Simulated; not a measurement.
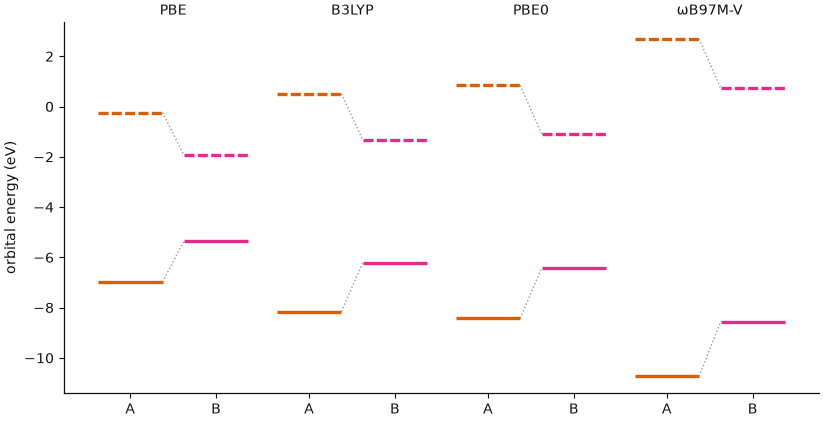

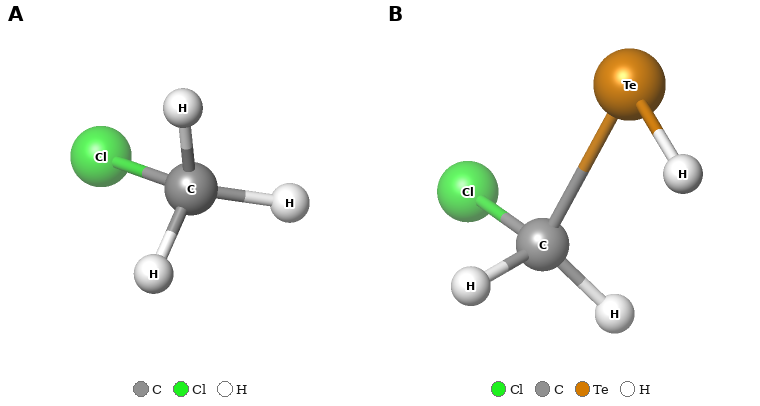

One change: A, CH₃Cl (SMILES CCl), becomes B, CH₃ClTe (SMILES ClC[TeH]). H on C is replaced by TeH. HOMO (solid) and LUMO (dashed) computed in def2-TZVPP at PBE0-D4/def2-TZVP geometries, both minima by their frequencies, gas phase. Empty levels above zero depend strongly on the basis.

Question: What does the change do to HOMO and LUMO?

Answer: PBE: the HOMO rises by 1.63 eV, the LUMO falls by 1.70 eV, and the separation goes from 6.75 to 3.42 eV. B3LYP: the HOMO rises by 1.95 eV, the LUMO falls by 1.85 eV, and the separation goes from 8.66 to 4.87 eV. PBE0: the HOMO rises by 2.00 eV, the LUMO falls by 1.94 eV, and the separation goes from 9.26 to 5.32 eV. ωB97M-V: the HOMO rises by 2.18 eV, the LUMO falls by 1.95 eV, and the separation goes from 13.43 to 9.30 eV.

Question: Do the functionals agree on the effect?

Answer: They agree on the direction for both levels; the HOMO shift lies between 1.63 and 2.18 eV and the LUMO shift between −1.95 and −1.70 eV, while the separations themselves differ by up to 6.7 eV between functionals.

Known limits of this run: core potentials past krypton; spin-orbit coupling is left out, and with Te it can shift these values.
